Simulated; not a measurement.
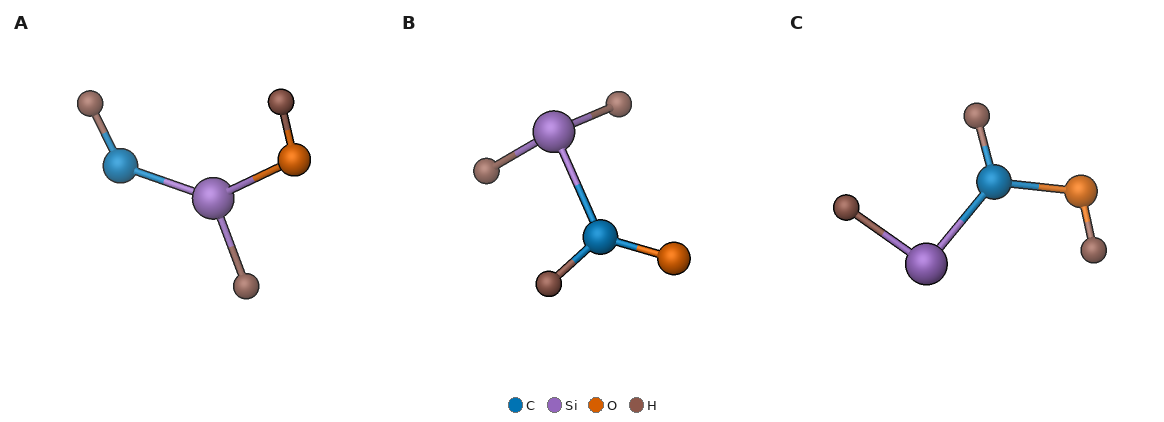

3 stationary structures of one formula. State: charge −1, singlet. Geometries: PBE0-D4/def2-TZVPD. Electronic energies: B3LYP-D4/def2-TZVPPD, without zero-point energy. No frequency run is at hand to confirm each as a minimum.

Which structure is the most stable?

B is lowest (C1); A lies 0.742 eV above it (Cs), C lies 0.943 eV above it (Cs).

Timing: 3 timed runs behind this (B3LYP-D4/def2-TZVPPD) took 2.2 to 2.4 s of wall time each, on 2 threads of Arm Neoverse V1 or Arm Neoverse V2. Shared hosts; development build.
